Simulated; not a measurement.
# C5H12S (3-methyl-2-butanethiol) at CAM-B3LYP/6-31G(d) (spherical functions)

What is the electronic atomisation energy of C5H12S (3-methyl-2-butanethiol) at CAM-B3LYP/6-31G* (spherical functions)? 

The calculation is run with an electronic-structure code.

40 further runs of the same task are left out: 40 set aside as unsound or not needed. Runs told in other sessions of the task aren't counted.

**1. Starting point**

The species is C5H12S (18 atoms), meant as a singlet with charge 0. SMILES: `CC(C)C(C)S`. The coordinates come from a PBE0-D4/def2-TZVP relaxation. This is one conformer, not always the lowest.

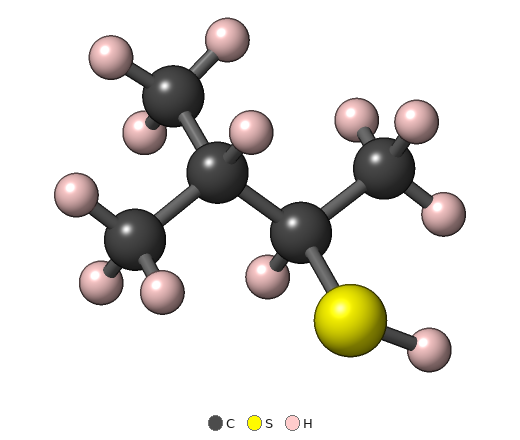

The structure, seen from a chosen angle (carbon dark grey, sulfur yellow, hydrogen pink).

**2. A single-point energy at CAM-B3LYP/6-31G(d) (spherical functions)**

input.yaml reads:

```yaml
crystal:
  periodic: [false, false, false]
  atoms:
    - {symbol: C, position_ang: [0.196250, -0.929860, 1.453060]}
    - {symbol: C, position_ang: [0.645820, -0.071160, 0.276750]}
    - {symbol: C, position_ang: [1.739360, -0.794070, -0.498850]}
    - {symbol: C, position_ang: [-0.539830, 0.304250, -0.619850]}
    - {symbol: C, position_ang: [-1.655840, 1.017340, 0.119940]}
    - {symbol: S, position_ang: [0.091590, 1.352280, -1.980980]}
    - {symbol: H, position_ang: [-0.485240, -0.401880, 2.121190]}
    - {symbol: H, position_ang: [-0.306120, -1.837710, 1.103610]}
    - {symbol: H, position_ang: [1.061310, -1.239700, 2.043730]}
    - {symbol: H, position_ang: [1.061060, 0.865500, 0.671470]}
    - {symbol: H, position_ang: [1.353330, -1.720780, -0.935100]}
    - {symbol: H, position_ang: [2.567040, -1.057070, 0.163830]}
    - {symbol: H, position_ang: [2.141900, -0.188090, -1.312210]}
    - {symbol: H, position_ang: [-0.927340, -0.615950, -1.071100]}
    - {symbol: H, position_ang: [-2.099270, 0.370400, 0.880320]}
    - {symbol: H, position_ang: [-2.454750, 1.310700, -0.563960]}
    - {symbol: H, position_ang: [-1.280250, 1.921330, 0.605740]}
    - {symbol: H, position_ang: [-1.109040, 1.714470, -2.457550]}
basis:
  gaussian:
    orbitals: 6-31G_st_-spherical.json
total_charge: 0
hamiltonian:
  xc: {name: CAM-B3LYP}
accuracy: high
output: {orbitals: {seedname: orbitals}}
```

The basis set 6-31G* is read from a file made from the Basis Set Exchange's data (not shown).

On the command line:

```console
dft run input.yaml --threads 1 --pin off --max-ram 3480MiB --events-out events.jsonl --progress --plain --runs-dir runs
```

Log:

```text
Warning: RAYON_NUM_THREADS=1 ignored (pool sized by the plan → 1); use --threads N
Functional definition: CAM-B3LYP
  name "CAM-B3LYP"
  parameter alpha = 0.19
  parameter beta = 0.46
  parameter omega = 0.33/bohr
  parameter ac = 0.81
  exchange = (1 - alpha - beta)*b88_x + beta*b88_x_sr(omega) + alpha*exact_x + beta*exact_x_lr(omega)
  correlation = (1 - ac)*vwn5_c + ac*lyp_c
2902 factors; integrals over basis functions are off by at most 4.7e-9 eV
554 factors; integrals over basis functions are off by at most 2.4e-9 eV
mean field evaluation 1: about -16207.1674 eV, gradient 4.6e1 eV
mean field evaluation 2: about -16208.4596 eV, gradient 4.0e1 eV
mean field evaluation 4: about -16212.4068 eV, gradient 1.6e0 eV
mean field evaluation 8: about -16212.7566 eV, gradient 1.3e-1 eV
mean field evaluation 16: about -16212.7567 eV, gradient 5.4e-5 eV
mean field -16212.75665321 eV, -595.8078176044 hartree, gradient 1.4e-8 eV, S^2 0.000000; 0 other end points of the search recorded, 0 dependent functions left out
reference -16212.75667383 eV, -595.8078183622 hartree; 29, 29 occupied and 83, 83 virtual orbitals, 2902 factors
Total energy: -16212.75667383 eV, -595.8078183622 hartree
```

It took 13 s on 1 thread of Intel Xeon 6975P-C (Granite Rapids), shared host; peak memory 0.61 GiB.

**3. The C atom, same level**

in.yaml reads:

```yaml
crystal:
  periodic: [false, false, false]
  atoms:
    - {symbol: C, position_ang: [0.000000, 0.000000, 0.000000]}
basis:
  gaussian:
    orbitals: 6-31G_st_-spherical.json
magnetization:
  spin_polarized: true
  initial_magnetization: 2
total_charge: 0
hamiltonian:
  xc: {name: CAM-B3LYP}
accuracy: high
```

The basis set 6-31G* is read from a file made from the Basis Set Exchange's data (not shown).

Run the same way, it converges to -37.82190 Eh (log not shown).

**4. The H atom at the same level**

job.yaml reads:

```yaml
crystal:
  periodic: [false, false, false]
  atoms:
    - symbol: H
      position_ang: [0.000000, 0.000000, 0.000000]
basis:
  gaussian: {orbitals: "6-31G*"}
magnetization: {spin_polarized: true, initial_magnetization: 1}
accuracy: high
hamiltonian: {xc: {name: CAM-B3LYP}}
```

Run the same way, it converges to -0.49683 Eh (log not shown).

**5. The S atom**

molecule.yaml reads:

```yaml
basis:
  gaussian:
    orbitals: 6-31G_st_-spherical.json
crystal:
  periodic: [false, false, false]
  atoms:
    - {symbol: S, position_ang: [0.000000, 0.000000, 0.000000]}
magnetization:
  spin_polarized: true
  initial_magnetization: 2
hamiltonian:
  xc: {name: CAM-B3LYP}
accuracy: high
```

The basis set 6-31G* is read from a file made from the Basis Set Exchange's data (not shown).

Run the same way, it converges to -398.09603 Eh (log not shown).

**6. What came out**

Level: CAM-B3LYP/6-31G* (spherical functions).

| quantity | value |
| --- | --- |
| molecule: total energy | -595.80782 Eh |
| molecule: HOMO energy | -7.88 eV |
| molecule: LUMO energy | 2.27 eV |
| molecule: HOMO–LUMO gap | 10.15 eV |
| C atom: total energy | -37.82190 Eh |
| C atom: ⟨S²⟩ | 2.002 |
| H atom: total energy | -0.49683 Eh |
| H atom: ⟨S²⟩ | 0.750 |
| S atom: total energy | -398.09603 Eh |
| S atom: ⟨S²⟩ | 2.002 |
| electronic atomisation energy | 71.847 eV |

What this shows: Taking the molecule apart into free atoms costs 71.85 eV (1657 kcal/mol), before zero-point energy and without spin-orbit coupling.
